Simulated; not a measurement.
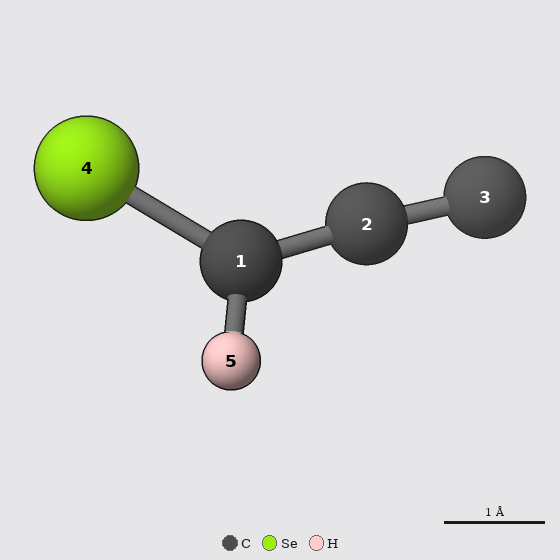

The view is orthographic, and the bar gives the scale. Charge −1, singlet. The computed structure is the end point of a PBE0-D4/def2-TZVPD optimisation. No frequency run is at hand to confirm it as a minimum.

Give an XYZ file in the frame of the picture: x to the right, y up, z towards the viewer, origin at the mean of the atomic positions.

```xyz
5
C3HSe
C   -0.41  -0.19   0.15
C    0.85   0.19  -0.22
C    2.04   0.45  -0.53
Se  -1.96   0.74   0.03
H   -0.51  -1.19   0.57
```

A run of the PBE0-D4/def2-TZVPD calculation behind this (5 atoms in its input) needed 54 s of wall time on 2 threads of Intel Xeon Platinum 8259CL. The host was shared, and the program was a development build.
